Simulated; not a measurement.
# Na on Ru(0001): change of the work function

How does one ordered layer of Na (fcc site) change the work function of Ru(0001), and what dipole does each adsorbate carry?

Program: an electronic-structure code. Level of theory: plane-wave DFT, PBE, built-in PAW. Results are calculated unless marked as measured.

**1. The starting structure**

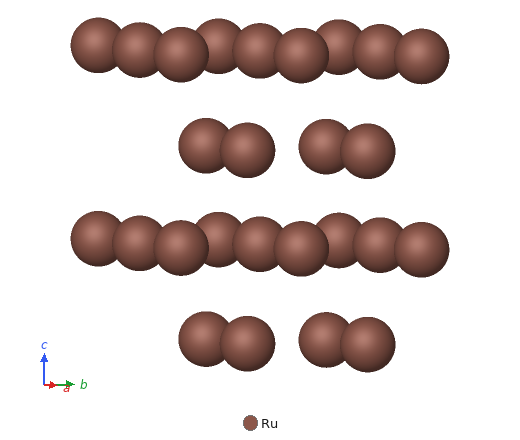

The starting structure, seen from the side, with the c axis up (ruthenium brown). 2×2×1 cells are drawn. Some periodic images of atoms are drawn too.

The cell holds 4 atoms: 4 Ru. Its edges and angles: a = 2.700 Å, b = 2.700 Å, c = 24.415 Å, α = 90.0°, β = 90.0°, γ = 60.0°. Vacuum lies along c.

**2. The clean slab**

The bare slab comes first, as the zero from which every change is counted. The two lowest layers are held at bulk places and the upper ones relax. The dipole correction removes the false field that a one-sided slab makes across the periodic vacuum, so each face gets a flat vacuum level of its own.

Input file input.yaml:

```yaml
crystal:
  lattice:
    - [2.7, 0.0, 0.0]
    - [1.35, 2.3382685902, 0.0]
    - [0.0, 0.0, 24.4152]
  atoms:
    - { symbol: Ru, position: [0.6666666667, 0.6666666667, 0.3686228251] }
    - { symbol: Ru, position: [0.0, 0.0, 0.4562076084] }
    - { symbol: Ru, position: [0.6666666667, 0.6666666667, 0.5437923916] }
    - { symbol: Ru, position: [0.0, 0.0, 0.6313771749] }
kpoints:
  mp_grid: { grid: [12, 12, 1] }
hamiltonian:
  xc: pbe
scf:
  occupations: { method: fermi_dirac, width: 0.1 }
  convergence: { dr2_threshold: 1.0e-08 }
efield:
  axis: 3
  dipole_correction: true
  ramp_position: 0.97
  ramp_width: 0.06
relax:
  f_tol: 0.02
  max_steps: 60
  constraints: [{ sites: [0, 1] }]
output:
  write_potential: true
  write_density: true
  volumetric_format: npy
```

Started as:

```console
dft run input.yaml --threads 4 --pin off --max-ram 6144MiB --backend cpu --events-out ev --progress --plain --runs-dir out
```

Numbers of over 12 decimals in the logs are rounded to 6 here.

The program printed:

```text
Engine: dft, x86_64-unknown-linux-gnu
Pseudopotentials: kind: paw
Pseudopotential: Ru, paw, valence charge 16, recommended cutoff 420 eV (normal), Ru.paw
Functional definition: PBE
  parameter kappa = 0.804
  parameter beta = 0.066725
  exchange = pbe_x(kappa = kappa, mu = beta*pi^2/3)
  correlation = pbe_c(beta = beta)
Crystal: 4 atoms, lattice volume = 154.141 Å³
Basis set: ecut = 420 eV, 3063 PW (Γ), exchange–correlation on 40×40×360 points (8 copies of the dense FFT grid, shifted against one another)
Bands: 39, of which v1, the nominal top of the filled ones, is band 32 counted from 1 (31 counted from 0)
Symmetry: 6 space group operations
k-points: 19 of 144 (time reversal used)
Non-local potential: Ru, projectors of the file, l = 0: 3, l = 1: 2, l = 2: 2, l = 3: 1
PAW form: soft (Blöchl's): semilocal exchange-correlation on the pseudo side does not see the compensation charge
PAW one-centre angular grid: Ru, 590 points (default); XC on 64 Gauss nodes
Initial density: superposition of atomic densities (neutral atoms: chi_scale 0, normalization atom), corrected by the library's trained network
Initial wavefunctions: pseudopotential atomic-orbital guess
Functional: x = pbe(κ = 0.804, μ = 0.219515), c = pbe(β = 0.066725)
SCF iter   1: F=—  HF=-23512.726011 eV  |F-HF|=—  |Δ(HF+E_count)|=         —  Δρ=8.02e-3  dr2=4.20e-1  ethr=1.77e-3  p=0.000 e·Å  D=2.58e-13 V/Å  ΔV_dip=-0.00 eV  dr2_dipole=4.17e-8  V_vac-E_F(+/−)=4.75/4.75 eV  ⟨swp⟩=7.4  Hψ=3258  notcnv=0
efield: sawtooth ramp at fractional position 0.9700 (set: `efield.ramp_position`, or a place that a band, a saddle search or an elastic batch's reference lends), width 0.0600; the density the first Hamiltonian is built on has a dipole p = 0.000 e·Å; the dipole correction subtracts the counter field D = 2.58e-13 V/Å, which shifts the + side's vacuum level by -0.00 eV against the − side's; the planar-averaged density in the ramp window peaks in size at 5.1e-6 e/Å³
preconditioner: auto → LDOS  [metal: Δε(μ)=0.040 eV  Ē_g=4.722 eV  σ=0.100 eV  W_gap=0.10  n_scr=18 (ndim 8)  ℏωp=16.9 eV  f_vac=0.584  D(μ)=4.50/eV (n_scr^D=16)  β→1.0]
SCF iter   2: F=—  HF=-23512.720745 eV  |F-HF|=—  |Δ(HF+E_count)|=   5.27e-3  Δρ=3.31e-3  dr2=3.80e-2  ethr=6.57e-4  p=-0.000 e·Å  D=-1.91e-5 V/Å  ΔV_dip=0.00 eV  dr2_dipole=4.73e-7  V_vac-E_F(+/−)=5.00/5.00 eV  ⟨swp⟩=1.5  Hψ=919  notcnv=0
SCF iter   3: F=—  HF=-23512.717886 eV  |F-HF|=—  |Δ(HF+E_count)|=   2.86e-3  Δρ=6.79e-4  dr2=8.55e-4  ethr=5.94e-5  p=-0.000 e·Å  D=-7.45e-6 V/Å  ΔV_dip=0.00 eV  dr2_dipole=3.13e-7  V_vac-E_F(+/−)=5.05/5.05 eV  ⟨swp⟩=2.0  Hψ=932  notcnv=0
SCF iter   4: F=—  HF=-23512.717815 eV  |F-HF|=—  |Δ(HF+E_count)|=   7.07e-5  Δρ=1.58e-4  dr2=1.09e-4  ethr=1.34e-6  p=-0.000 e·Å  D=-6.71e-6 V/Å  ΔV_dip=0.00 eV  dr2_dipole=3.73e-8  V_vac-E_F(+/−)=5.07/5.07 eV  ⟨swp⟩=2.1  Hψ=1171  notcnv=0
SCF iter   5: F=—  HF=-23512.717807 eV  |F-HF|=—  |Δ(HF+E_count)|=   8.36e-6  Δρ=5.25e-5  dr2=8.28e-6  ethr=1.71e-7  p=0.000 e·Å  D=1.10e-6 V/Å  ΔV_dip=-0.00 eV  dr2_dipole=6.35e-10  V_vac-E_F(+/−)=5.08/5.08 eV  ⟨swp⟩=2.2  Hψ=1114  notcnv=0
SCF iter   6: F=—  HF=-23512.717808 eV  |F-HF|=—  |Δ(HF+E_count)|=   1.00e-6  Δρ=2.85e-5  dr2=1.76e-6  ethr=1.29e-8  p=-0.000 e·Å  D=-2.98e-6 V/Å  ΔV_dip=0.00 eV  dr2_dipole=1.12e-11  V_vac-E_F(+/−)=5.09/5.09 eV  ⟨swp⟩=3.0  Hψ=1434  notcnv=0
SCF iter   7: F=—  HF=-23512.717807 eV  |F-HF|=—  |Δ(HF+E_count)|=   1.27e-7  Δρ=8.99e-6  dr2=2.28e-7  ethr=2.75e-9  p=0.000 e·Å  D=5.86e-8 V/Å  ΔV_dip=-0.00 eV  dr2_dipole=5.18e-11  V_vac-E_F(+/−)=5.09/5.09 eV  ⟨swp⟩=2.5  Hψ=1219  notcnv=0
SCF iter   8: F=—  HF=-23512.717808 eV  |F-HF|=—  |Δ(HF+E_count)|=   1.93e-7  Δρ=3.54e-6  dr2=2.81e-8  ethr=3.56e-10  p=-0.000 e·Å  D=-1.05e-7 V/Å  ΔV_dip=0.00 eV  dr2_dipole=1.80e-13  V_vac-E_F(+/−)=5.09/5.09 eV  ⟨swp⟩=2.8  Hψ=1346  notcnv=0
SCF iter   9: F=-23512.717808 eV  HF=-23512.717808 eV  |F-HF|=1.64e-9  |Δ(HF+E_count)|=   2.22e-8  Δρ=1.12e-6  dr2=1.93e-9  ethr=1.56e-11  p=-0.000 e·Å  D=-1.48e-7 V/Å  ΔV_dip=0.00 eV  dr2_dipole=2.29e-13  V_vac-E_F(+/−)=5.09/5.09 eV  ⟨swp⟩=10.6  Hψ=5496  notcnv=0
SCF 1 converged in 9 iterations: F = -23512.717808 eV  dr2 = 1.93e-9
  greatest PAW one-centre occupation: 0.998 electrons in one spin orbital (limit 2), on the Ru atom at site 3 (counted from 0), in its partial waves of l = 0
relax step   1: F+E_penalty+E_count = -23512.71780769 eV  Δ(F+E_penalty+E_count) = +0.000e0 eV  max|allowed force component| = 5.365e-1 eV/Å  Δτ_max = 0.0000 Å  (9 SCF iters, accepted)
Initial density: handed on by an earlier stage of this run
Initial wavefunctions: those handed on with the density
iter 1 solved again at ethr=2.79e-4 eV; its pass at ethr=3.10e-3 eV (dr2=1.79e-1 eV) is discarded
SCF iter   1: F=—  HF=-23512.732683 eV  |F-HF|=—  |Δ(HF+E_count)|=         —  Δρ=4.18e-3  dr2=1.61e-1  ethr=2.79e-4  p=-0.000 e·Å  D=-3.84e-8 V/Å  ΔV_dip=0.00 eV  dr2_dipole=5.05e-2  V_vac-E_F(+/−)=5.08/5.08 eV  ⟨swp⟩=1.4  Hψ=2246  notcnv=0
efield: sawtooth ramp at fractional position 0.9700 (set: `efield.ramp_position`, or a place that a band, a saddle search or an elastic batch's reference lends), width 0.0600; the density the first Hamiltonian is built on has a dipole p = -0.000 e·Å; the dipole correction subtracts the counter field D = -3.84e-8 V/Å, which shifts the + side's vacuum level by +0.00 eV against the − side's; the planar-averaged density in the ramp window peaks in size at 1.2e-6 e/Å³
preconditioner: auto → LDOS  [metal: Δε(μ)=0.011 eV  Ē_g=4.777 eV  σ=0.100 eV  W_gap=0.03  n_scr=18 (ndim 8)  ℏωp=16.9 eV  f_vac=0.589  D(μ)=4.80/eV (n_scr^D=18)  β→1.0]
SCF iter   2: F=—  HF=-23512.729635 eV  |F-HF|=—  |Δ(HF+E_count)|=   3.05e-3  Δρ=1.47e-3  dr2=8.73e-3  ethr=2.51e-4  p=0.001 e·Å  D=1.54e-3 V/Å  ΔV_dip=-0.04 eV  dr2_dipole=1.08e-3  V_vac-E_F(+/−)=5.04/5.07 eV  ⟨swp⟩=1.8  Hψ=865  notcnv=0
SCF iter   3: F=—  HF=-23512.729688 eV  |F-HF|=—  |Δ(HF+E_count)|=   5.31e-5  Δρ=1.46e-3  dr2=8.06e-3  ethr=1.36e-5  p=0.002 e·Å  D=1.78e-3 V/Å  ΔV_dip=-0.04 eV  dr2_dipole=1.74e-4  V_vac-E_F(+/−)=5.04/5.08 eV  ⟨swp⟩=2.9  Hψ=1565  notcnv=0
SCF iter   4: F=—  HF=-23512.727755 eV  |F-HF|=—  |Δ(HF+E_count)|=   1.93e-3  Δρ=1.69e-4  dr2=7.46e-5  ethr=1.26e-5  p=0.001 e·Å  D=1.75e-3 V/Å  ΔV_dip=-0.04 eV  dr2_dipole=2.30e-6  V_vac-E_F(+/−)=5.03/5.07 eV  ⟨swp⟩=2.4  Hψ=1137  notcnv=0
SCF iter   5: F=—  HF=-23512.727759 eV  |F-HF|=—  |Δ(HF+E_count)|=   3.58e-6  Δρ=6.38e-5  dr2=1.06e-5  ethr=1.17e-7  p=0.001 e·Å  D=1.73e-3 V/Å  ΔV_dip=-0.04 eV  dr2_dipole=2.01e-7  V_vac-E_F(+/−)=5.03/5.07 eV  ⟨swp⟩=3.2  Hψ=1577  notcnv=0
SCF iter   6: F=—  HF=-23512.727759 eV  |F-HF|=—  |Δ(HF+E_count)|=   3.69e-7  Δρ=2.64e-5  dr2=1.29e-6  ethr=1.66e-8  p=0.001 e·Å  D=1.75e-3 V/Å  ΔV_dip=-0.04 eV  dr2_dipole=6.06e-9  V_vac-E_F(+/−)=5.03/5.07 eV  ⟨swp⟩=2.3  Hψ=1096  notcnv=0
SCF iter   7: F=—  HF=-23512.727764 eV  |F-HF|=—  |Δ(HF+E_count)|=   5.10e-6  Δρ=6.73e-6  dr2=1.28e-7  ethr=2.01e-9  p=0.002 e·Å  D=1.77e-3 V/Å  ΔV_dip=-0.04 eV  dr2_dipole=1.79e-8  V_vac-E_F(+/−)=5.03/5.07 eV  ⟨swp⟩=3.2  Hψ=1452  notcnv=0
SCF iter   8: F=—  HF=-23512.727764 eV  |F-HF|=—  |Δ(HF+E_count)|=   1.54e-7  Δρ=2.57e-6  dr2=1.72e-8  ethr=2.00e-10  p=0.002 e·Å  D=1.76e-3 V/Å  ΔV_dip=-0.04 eV  dr2_dipole=4.98e-11  V_vac-E_F(+/−)=5.03/5.07 eV  ⟨swp⟩=2.6  Hψ=1286  notcnv=0
SCF iter   9: F=-23512.727764 eV  HF=-23512.727764 eV  |F-HF|=1.08e-8  |Δ(HF+E_count)|=   8.57e-8  Δρ=8.43e-7  dr2=1.48e-9  ethr=1.56e-11  p=0.002 e·Å  D=1.77e-3 V/Å  ΔV_dip=-0.04 eV  dr2_dipole=9.06e-11  V_vac-E_F(+/−)=5.03/5.07 eV  ⟨swp⟩=10.8  Hψ=5451  notcnv=0
SCF 2 converged in 9 iterations: F = -23512.727764 eV  dr2 = 1.48e-9
relax step   2: F+E_penalty+E_count = -23512.72776402 eV  Δ(F+E_penalty+E_count) = -9.956e-3 eV  max|allowed force component| = 2.640e-1 eV/Å  Δτ_max = 0.0631 Å  (9 SCF iters, accepted)
SCF iter   1: F=—  HF=-23512.732127 eV  |F-HF|=—  |Δ(HF+E_count)|=         —  Δρ=2.15e-3  dr2=4.13e-2  ethr=5.39e-4  p=0.002 e·Å  D=1.77e-3 V/Å  ΔV_dip=-0.04 eV  dr2_dipole=1.13e-2  V_vac-E_F(+/−)=5.03/5.08 eV  ⟨swp⟩=2.5  Hψ=1222  notcnv=0
efield: sawtooth ramp at fractional position 0.9700 (set: `efield.ramp_position`, or a place that a band, a saddle search or an elastic batch's reference lends), width 0.0600; the density the first Hamiltonian is built on has a dipole p = 0.002 e·Å; the dipole correction subtracts the counter field D = 1.77e-3 V/Å, which shifts the + side's vacuum level by -0.04 eV against the − side's; the planar-averaged density in the ramp window peaks in size at 1.5e-6 e/Å³
preconditioner: auto → LDOS  [metal: Δε(μ)=0.014 eV  Ē_g=4.748 eV  σ=0.100 eV  W_gap=0.03  n_scr=18 (ndim 8)  ℏωp=16.9 eV  f_vac=0.586  D(μ)=4.73/eV (n_scr^D=18)  β→1.0]
SCF iter   2: F=—  HF=-23512.731433 eV  |F-HF|=—  |Δ(HF+E_count)|=   6.94e-4  Δρ=7.28e-4  dr2=2.45e-3  ethr=6.45e-5  p=0.001 e·Å  D=1.56e-3 V/Å  ΔV_dip=-0.04 eV  dr2_dipole=5.81e-4  V_vac-E_F(+/−)=5.04/5.08 eV  ⟨swp⟩=1.3  Hψ=911  notcnv=0
SCF iter   3: F=—  HF=-23512.731347 eV  |F-HF|=—  |Δ(HF+E_count)|=   8.61e-5  Δρ=6.75e-4  dr2=1.60e-3  ethr=3.83e-6  p=0.001 e·Å  D=1.09e-3 V/Å  ΔV_dip=-0.03 eV  dr2_dipole=1.21e-4  V_vac-E_F(+/−)=5.05/5.07 eV  ⟨swp⟩=3.1  Hψ=1548  notcnv=0
SCF iter   4: F=—  HF=-23512.731026 eV  |F-HF|=—  |Δ(HF+E_count)|=   3.21e-4  Δρ=9.48e-5  dr2=2.66e-5  ethr=2.50e-6  p=0.001 e·Å  D=1.20e-3 V/Å  ΔV_dip=-0.03 eV  dr2_dipole=7.93e-8  V_vac-E_F(+/−)=5.05/5.07 eV  ⟨swp⟩=2.0  Hψ=1076  notcnv=0
SCF iter   5: F=—  HF=-23512.731021 eV  |F-HF|=—  |Δ(HF+E_count)|=   5.59e-6  Δρ=2.91e-5  dr2=1.95e-6  ethr=4.16e-8  p=0.001 e·Å  D=1.21e-3 V/Å  ΔV_dip=-0.03 eV  dr2_dipole=2.54e-7  V_vac-E_F(+/−)=5.04/5.07 eV  ⟨swp⟩=3.1  Hψ=1467  notcnv=0
SCF iter   6: F=—  HF=-23512.731025 eV  |F-HF|=—  |Δ(HF+E_count)|=   4.57e-6  Δρ=1.06e-5  dr2=2.21e-7  ethr=3.05e-9  p=0.001 e·Å  D=1.21e-3 V/Å  ΔV_dip=-0.03 eV  dr2_dipole=2.04e-9  V_vac-E_F(+/−)=5.05/5.07 eV  ⟨swp⟩=2.2  Hψ=1109  notcnv=0
SCF iter   7: F=—  HF=-23512.731026 eV  |F-HF|=—  |Δ(HF+E_count)|=   3.04e-7  Δρ=3.59e-6  dr2=4.53e-8  ethr=3.45e-10  p=0.001 e·Å  D=1.20e-3 V/Å  ΔV_dip=-0.03 eV  dr2_dipole=5.42e-9  V_vac-E_F(+/−)=5.05/5.07 eV  ⟨swp⟩=2.9  Hψ=1359  notcnv=0
SCF iter   8: F=-23512.731026 eV  HF=-23512.731026 eV  |F-HF|=2.12e-8  |Δ(HF+E_count)|=   4.05e-8  Δρ=1.12e-6  dr2=4.91e-9  ethr=1.56e-11  p=0.001 e·Å  D=1.20e-3 V/Å  ΔV_dip=-0.03 eV  dr2_dipole=1.35e-10  V_vac-E_F(+/−)=5.05/5.08 eV  ⟨swp⟩=10.9  Hψ=5666  notcnv=0
SCF 3 converged in 8 iterations: F = -23512.731026 eV  dr2 = 4.91e-9
relax step   3: F+E_penalty+E_count = -23512.73102571 eV  Δ(F+E_penalty+E_count) = -3.262e-3 eV  max|allowed force component| = 1.726e-2 eV/Å  Δτ_max = 0.0292 Å  (8 SCF iters, accepted)
NSCF: frozen V_eff on 19 k-points
the band table was solved once a step of the walk had ended and its energy, with any forces and stress, was formed, with the checks that follow a solve (3206 applications of the Hamiltonian). They found nothing against the state; the energy, forces and stress were not computed again (output.eigenvalues in the input reference)
WARN: The input density's exchange-correlation potential varies sharply where the density is thin. Do not read a vacuum level from v_tot or v_xc, or from such a field of the output density. On a cell that repeats whose density bears no net charge and no dipole along the vacuum's axis use v_es (v_loc + v_h of the components); under efield.dipole_correction with no amplitude use v_es + v_field, which holds any external [...]
SCF converged after 8 iterations
Free energy (F): -23512.731026 eV
Harris-Foulkes:  -23512.731026 eV  (|F-HF|=2.12e-8)
Internal energy: -23512.573717 eV  (E = F + TS)
E sigma→0 (E₀):  -23512.652371 eV
Entropy (-TS):   -0.157309 eV (-39.327 meV/atom)
Fermi energy:    5.070094 eV
Dipole field:    D = 0.001218 V/Å  (p = 0.001037 e·Å, saw-weighted, corrected)
Work function:   Φ+ = 5.0457 eV   Φ− = 5.0754 eV
Levels:          The Fermi level and band energies are counted from a zero that moves with the ramp; work functions are not
--- Per-component energies (eV) ---
  E_band       = -1382.396250
  E_kinetic    = 2053.424202
  E_local      = -108450.119642  (includes V_loc(G=0)·N_el)
  E_nonlocal   = 1374.134427
  E_hartree    = 52740.331232
  E_xc         = -759.224491
  E_vxc        = -952.769083  (∫ρ·V_xc dr)
  E_paw        = -13843.557205  (= ΣΔE_a)
  E_vpaw       = -887.740778  (= ΣTr[D̂ρ^β])
  E_aug_tail   = -0.000773  (compensation charges beyond the density's cutoff)
  E_efield     = 0.000001  (sawtooth field / dipole correction)
  E_vefield    = 0.000284  (∫n·V_field dr)
  E_ewald      = 43372.438533
  E_smearing   = -0.157309  (= −TS)
  E_closure    = -0.000000  (closes the sum)
  Σ components = -23512.731026   (vs F -23512.731026, Δ=0.00e0)
--- Forces (eV/Å), atoms counted from 1 ---
  atom   1  Ru     0.00000000     0.00000000     0.47191104
  atom   2  Ru    -0.00000000     0.00000000    -0.45864795
  atom   3  Ru    -0.00000000    -0.00000000    -0.01725945
  atom   4  Ru    -0.00000000    -0.00000000     0.00398376
  max |Σ_I F_I| component: 1.26e-5 eV/Å
--- Band table (eV; the first three rows and the last of 19) ---
  k-point 0: bands = [... 28 lower, 3.1032, 3.1032, 3.3035, 4.2564, 4.2564, 5.1708, 5.2356, 5.2356, ... 3 higher]
  k-point 1: bands = [... 28 lower, 3.1352, 3.2707, 3.3655, 4.0857, 4.2001, 4.6895, 4.9614, 5.1771, ... 3 higher]
  k-point 2: bands = [... 28 lower, 3.2004, 3.4733, 3.6256, 3.7607, 4.0789, 4.3168, 4.8058, 5.0858, ... 3 higher]
  k-point 18: bands = [... 28 lower, 3.0217, 3.8651, 4.4540, 5.7029, 5.7380, 5.7613, 6.1990, 6.2368, ... 3 higher]
--- Relaxed structure (3 steps of the walk, 3 accepted, 0 SCFs on fresh bases) ---
  F+E_penalty+E_count = -23512.73102571 eV   max|allowed force component| = 1.726e-2 eV/Å
  atoms:
    - { symbol: Ru, position: [0.666667, 0.666667, 0.3686228251] }
    - { symbol: Ru, position: [0.0, 0.0, 0.456208] }
    - { symbol: Ru, position: [0.666667, 0.666667, 0.544587] }
    - { symbol: Ru, position: [-1.3936486442334167e-18, 0, 0.629989] }
```

Wall time 3.3 s (4 threads of AMD EPYC 9R45, shared host); peak memory 0.54 GiB; 12 s of CPU time.

Relaxation path:

```
step  energy less that of the first step (eV)  largest force component (eV/Å)
   1                                   0.0000                          0.5365
   2                                  -0.0100                          0.2640
   3                                  -0.0132                          0.0173
```

The run keeps the 6 symmetry operations that it works with, so distortions that break them were not tested.

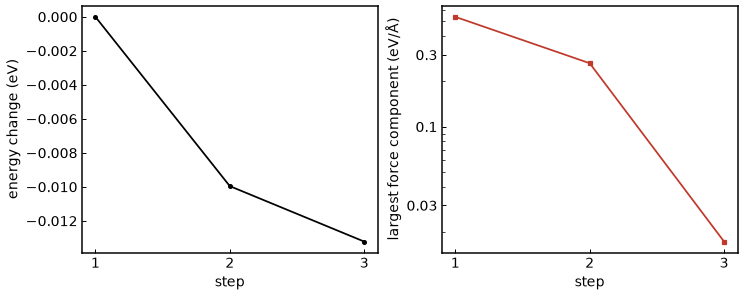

Energy and largest force along the relaxation.

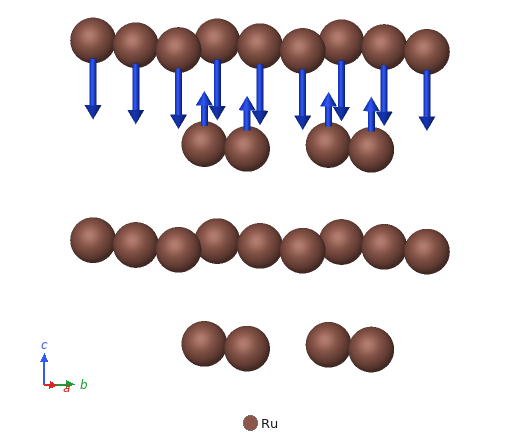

Displacements in the relaxation, exaggerated; the longest in the cell stands for 0.03 Å. 2×2×1 cells are drawn. Some periodic images of atoms are drawn too.

The atoms that moved most (Å):

```
atom     dx     dy      dz  length
 Ru4  0.000  0.000  -0.034   0.034
 Ru3  0.000  0.000   0.019   0.019
```

The relaxed structure:

```xyz
4
Lattice="2.7000 0.0000 0.0000 1.3500 2.3383 0.0000 0.0000 0.0000 24.4152" Properties=species:S:1:pos:R:3
Ru    2.7000    1.5588    9.0000
Ru    0.0000    0.0000   11.1384
Ru    2.7000    1.5588   13.2962
Ru    0.0000    0.0000   15.3813
```

This step gave:

```yaml
energy_at_zero_smearing: -23512.6524 eV
work_function_upper_face: 5.046 eV
work_function_lower_face: 5.075 eV
dipole_along_the_normal: 0.001037 e·Å
step_between_the_vacuum_levels: -0.02973 eV
```

Running mean over 2.138 Å of the planar mean; the ramp of the sawtooth is left out. The electron's electrostatic potential energy less the Fermi level by z:

```
z (Å)  electron's electrostatic potential energy less the Fermi level (eV)
    4                                                                 5.07
    6                                                                 4.98
    8                                                                -6.27
   10                                                                -14.6
   12                                                                -14.6
   14                                                                -15.4
   16                                                                -11.4
   18                                                                 4.81
   20                                                                 5.04
```

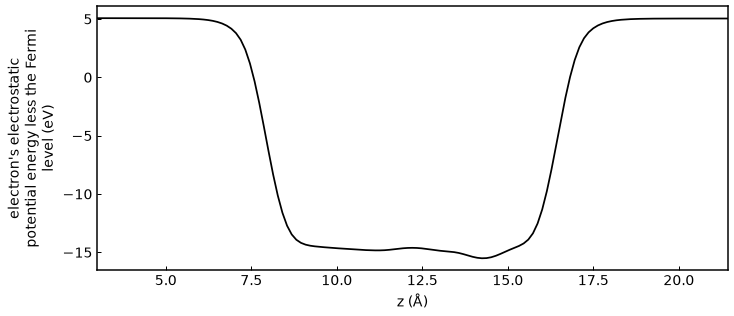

Electron's electrostatic potential energy less the Fermi level against z.

The relaxation took 3 steps and lowered the energy by 0.013 eV; the largest force on the free atoms ends at 0.017 eV/Å.

The work function of the upper face is 5.05 eV.

[end of part 1 of 2]

[Logs are printed without paths, hosts, clocks, repeated set-up lines and the standing remarks that a program may print on its own settings, such as how far it seeks lower states.]

[Hosts, paths, dates, database ids (printed as entryN), source tags and the programs' standing remarks are cut or masked in the printed files.]

[Maps of the electrostatic potential energy from the program leave out the sawtooth potential of an applied field or a dipole correction, so their vacuum need not be flat; planar profiles and work functions include it.]
